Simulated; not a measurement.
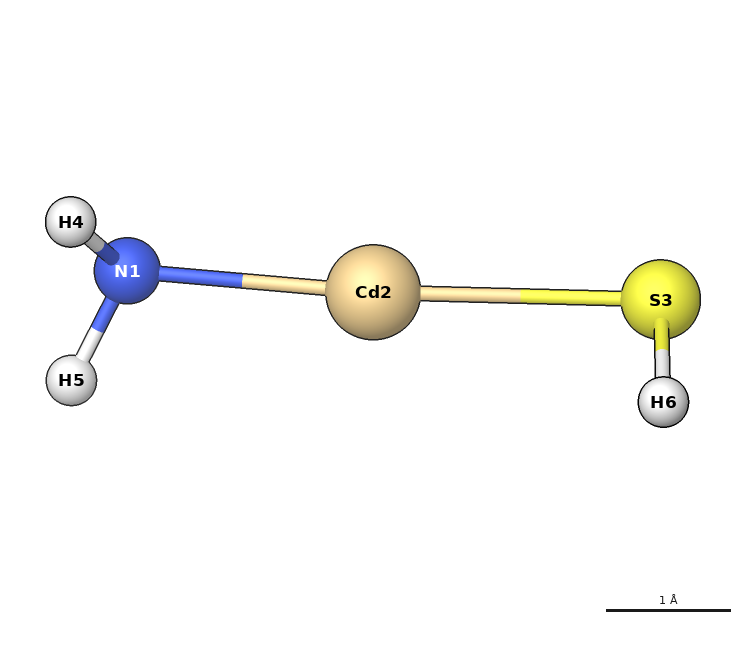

Figure made from data computed with an electronic-structure code.

Numbered structure. Charge +1, doublet. Geometry: the geometry of the neutral molecule.

Give the bond lengths.

```json
{"bond": "N1–Cd2", "length (Å)": "2.011"}
{"bond": "N1–H4", "length (Å)": "1.013"}
{"bond": "N1–H5", "length (Å)": "1.013"}
{"bond": "Cd2–S3", "length (Å)": "2.329"}
{"bond": "S3–H6", "length (Å)": "1.344"}
```

Run time: the PBE-D4/def2-TZVPP run behind this (6 atoms in its input) took 4.3 s of wall time on 4 threads of Arm Neoverse V2. The host was shared, so the time is rough. The program was a development build.
